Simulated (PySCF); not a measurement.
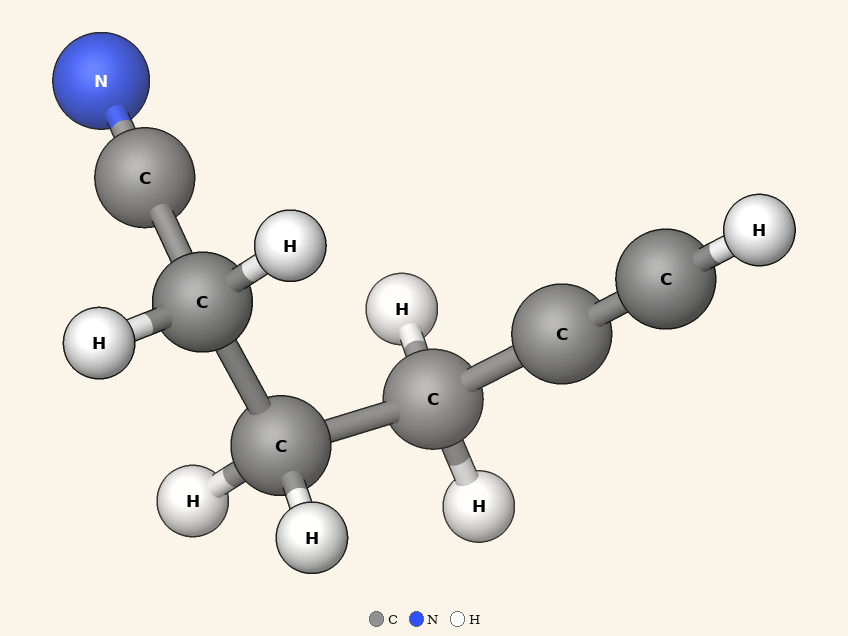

Figure drawn from computed geometries.

Ball-and-stick drawing of a structure. Every bond is drawn as one stick, whatever its order.

What is the molecular formula?

Answer. C6H7N, 14 atoms: 6 carbon, 7 hydrogen and 1 nitrogen.

Write the SMILES.

Answer. C#CCCCC#N

Describe its rings.

Answer. It has no ring.

Name some functional groups or characteristic bonds that it holds.

Answer. Among them: nitrile, alkyne.

Which point group does it belong to?

Answer. C1.

Time and hardware: the PBE0-D3(BJ)/def2-SVP geometry optimisation behind this (14 atoms in its input) needed 38 s of wall time on one thread (processor not recorded).
